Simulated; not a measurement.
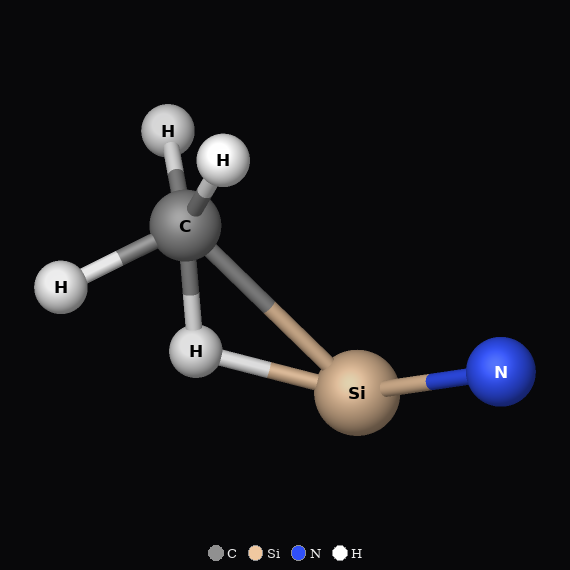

The structure as it stands in the input.

Input:

```yaml
crystal:
  periodic: [false, false, false]
  atoms:
    - {symbol: C, position_ang: [-0.816926, 0.493503, -0.393642]}
    - {symbol: Si, position_ang: [0.800995, -0.572935, -0.569431]}
    - {symbol: N, position_ang: [1.286403, -0.741010, 1.009670]}
    - {symbol: H, position_ang: [-1.679382, -0.039004, -0.817166]}
    - {symbol: H, position_ang: [-0.723108, 1.433940, -0.953645]}
    - {symbol: H, position_ang: [-1.010767, 0.717314, 0.662423]}
    - {symbol: H, position_ang: [-0.433845, -0.331338, -0.938149]}
basis:
  gaussian: {orbitals: def2-SVPD}
total_charge: -1
hamiltonian: {xc: pbe, dispersion: d4}
relax: {f_tol: 0.03, max_steps: 250}
```

Command:

```sh
dft run in.yaml --threads 2 --pin off --events-out ev --progress --plain --max-ram 4352MiB
```

What the program printed (its end):

```
mean field -10457.53637500 eV, -384.3073734086 hartree, gradient 2.6e-5 eV, S^2 0.000000; 1 other end points of the search recorded, 0 dependent functions left out
the calculation of the forces begins
reference -10457.53642052 eV, -384.3073750813 hartree; 16, 16 occupied and 80, 80 virtual orbitals, 828 factors
Total energy: -10457.63343709 eV, -384.3109403747 hartree
Atom 0 at    -1.322281     0.596790    -0.689009 Å, force    -0.001061     0.000001    -0.000473 eV/Å
Atom 1 at     2.745120    -1.351291     0.641863 Å, force    -0.003543     0.001794     0.000983 eV/Å
Atom 2 at     1.297454    -0.676177     0.813785 Å, force     0.004062    -0.001924    -0.001214 eV/Å
Atom 3 at    -2.239798     0.498500    -0.075718 Å, force     0.001309     0.000052    -0.000624 eV/Å
Atom 4 at    -1.145054     1.668637    -0.905384 Å, force    -0.000438     0.000694    -0.000504 eV/Å
Atom 5 at    -0.445312     0.168607    -0.141053 Å, force     0.000350    -0.001048     0.002048 eV/Å
Atom 6 at    -1.466758     0.055404    -1.644425 Å, force    -0.000680     0.000431    -0.000216 eV/Å
Dipole moment:    -0.403235     0.199116    -0.348704 e Å
```

Cost: the run behind this (7 atoms in its input) needed 30 s on 2 threads of Arm Neoverse V1. The host was shared, and the program was a development build.
